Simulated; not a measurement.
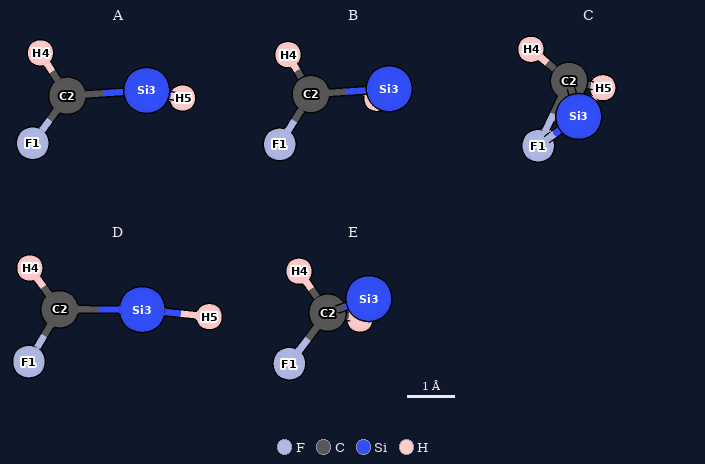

5 geometries from one relaxation of CH2FSi (charge +1), in shuffled order. The picture is a ball-and-stick view, seen at a tilt.

Theory: RKS PBE0-D4/def2-TZVP. (force threshold 0.005 eV/Å; at most 200 steps)

Question: Put them in the order of the run, from the start to the converged end.

Answer: D, A, B, E, C. They are steps 0, 6, 12, 19, 30, at +241.0 kJ/mol, +160.0 kJ/mol, +123.1 kJ/mol, +55.1 kJ/mol relative to the last. H5 moves most after the best rigid fit: 1.87 Å. By element the largest moves are H 1.87 Å, Si 1.73 Å, C 0.88 Å, F 0.86 Å. Some distances before and after: C2–H5 3.214 → 1.089 Å, Si3–H5 1.453 → 2.617 Å, F1–Si3 2.679 → 1.816 Å, F1–C2 1.338 → 1.556 Å. New bonds form, among them: C2–H5 (3.21 → 1.09 Å). Bonds break, among them: Si3–H5 (1.45 → 2.62 Å). Among the angles between lasting bonds that change: F1–C2–Si3 118.0° → 63.3°, F1–C2–H4 111.5° → 105.6°, Si3–C2–H4 125.0° → 122.5°. The energy falls by 241.0 kJ/mol in 29 accepted moves (30 points after the start). The largest force component goes from 1.6 to 0.00064 eV/Å. The line search rejected the trial step at point 23 of the run.

Timing: the PBE0-D4/def2-TZVP relaxation behind this (5 atoms in its input) took 46 s of wall time on 2 threads of Arm Neoverse V1. Launch command: `dft run in.yaml --threads 2 --pin off --events-out ev --progress --plain --max-ram 4352MiB`. The host was shared, so the time is rough. The program was a development build.
